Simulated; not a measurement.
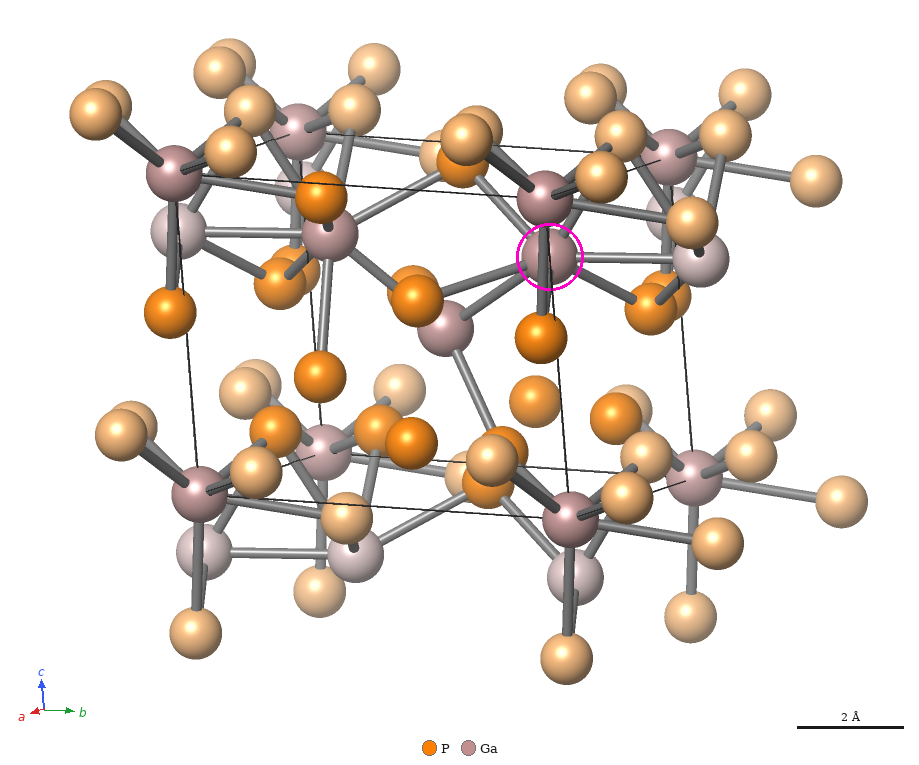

Drawn in the ball-and-stick manner and seen slightly off an axis. The parallelepiped is the simulation cell. Atoms of adjacent cells appear where they bond to atoms in the box, in fainter colours.

Cell constants: a = 7.264 Å, b = 7.272 Å, c = 6.437 Å, α = 92.75°, β = 76.55°, γ = 93.31°.

Contacts drawn as bonds: Ga–Ga up to 3.22 Å, Ga–P up to 2.98 Å (cut-off distances).

The composition is GaP₃.

### How many bonds does each kind of atom form?

The bond counts per atom are Ga 4 to 8 (mean 6.2) and P 0 to 3 (mean 1.6).

### Identify the circled atom and its coordination.

It is a gallium atom, bonded to five P and two Ga (about 2.8 to 2.9 Å to P, 2.9 to 3.1 Å to Ga).

### Is there crystalline order inside this cell?

No. The atoms show no order inside the cell (space group P1); it is a periodic model of a disordered solid.

Note that this is a made-up disordered cell, and that it hasn't been relaxed. The program was used for an electronic-structure calculation on it.

At this level of theory the cell isn't at rest (force components up to 0.7 eV/Å), so its distances can differ from those at equilibrium, the more so the softer the solid.

Run time: the run behind this (16 atoms in its input) took 53 s of wall time on 2 threads (processor not recorded). The program was a development build.
